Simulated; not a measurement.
System: a (101) slab cut from Gd (P6_3/mmc), 8 atoms in the cell.

```
Gd
1.0
     3.65157    0.00000    0.00000
    -1.82578    6.65254    0.00000
     0.00000    0.00000   23.81033
Gd
8
Direct
  0.97979 0.95629 0.31863
  0.25155 0.50226 0.33648
  0.59167 0.17920 0.43184
  0.85708 0.71587 0.45036
  0.20784 0.41396 0.54964
  0.47325 0.95063 0.56816
  0.81336 0.62757 0.66352
  0.08513 0.17355 0.68137
```

DFT PBE+U, scalar-relativistic, plane waves, PAW, Ueff = 6 eV on Gd f, spin-polarised, 8×4×1 k mesh, 420 eV cutoff, Gaussian smearing of 0.1 eV.

What does the potential across the slab give for the work function?

The work function is 3.25 eV, the same on both faces. The two vacuum levels agree, so the slab has no net dipole along its normal. The outermost atoms are 8.6 Å apart, which leaves 15.2 Å of vacuum in a cell 23.8 Å high.

The run may have settled in a state above the lowest, so this need not be the ground state. Spin-orbit coupling is left out, which matters for Gd.

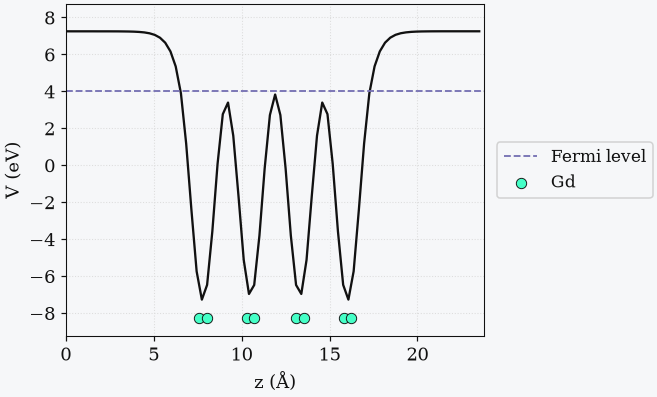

Plane-averaged electrostatic potential energy of an electron across the slab; circles at the bottom mark the heights of the atoms.

Cost: the run behind this (8 atoms in its input, 3 SCF iterations) needed 7.6 min on 4 threads of Arm Neoverse V2, with a peak memory of 6.5 GiB. The command was `dft run input.yaml --threads 4 --pin off --max-ram 10240MiB --backend cpu --events-out ev --progress --plain --runs-dir out`. The host was shared, and the program was a development build.
